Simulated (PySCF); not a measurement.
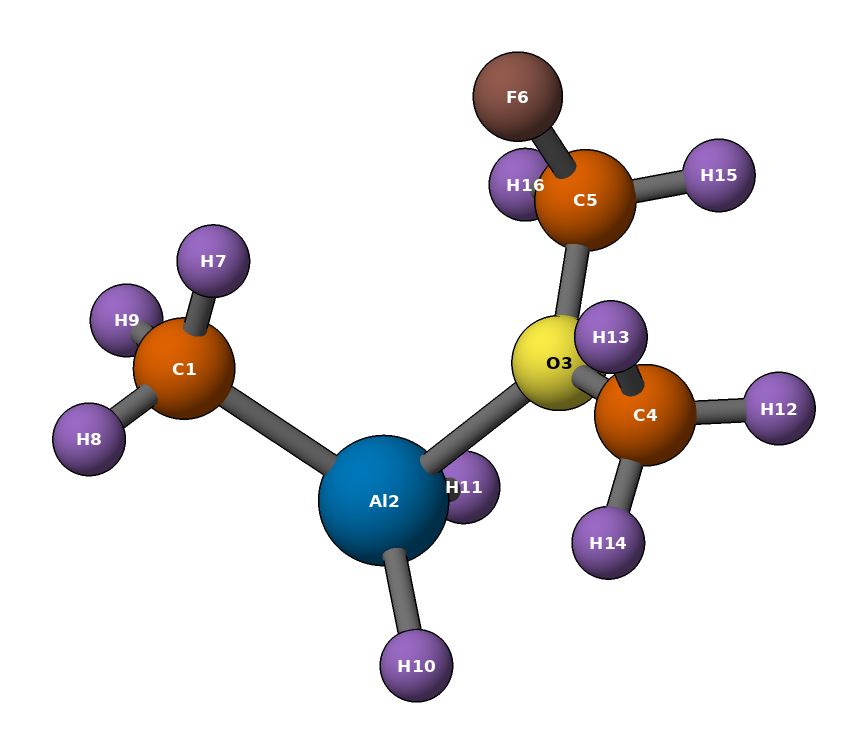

Computed geometry: PBE0-D3(BJ)/def2-SVP optimisation. No frequency run is at hand to confirm it as a minimum. Method: GIAO HF/pcSseg-1 NMR shielding, non-relativistic, gas phase (PySCF 2.14.0). Principal shieldings σ11 ≤ σ22 ≤ σ33, span Ω = σ33 − σ11, skew κ = 3(σiso − σ22)/Ω.

Give the shielding tensors of the Al atoms.

```tsv
atom	σ11	σ22	σ33	σiso	Ω	κ
Al2	405.1	425.3	452.5	427.7	47.4	0.15
```

Shieldings and span in ppm.

Run time: the HF/pcSseg-1 NMR shielding run behind this (16 atoms in its input) needed 7.2 s (wall time) on one thread (processor not recorded).
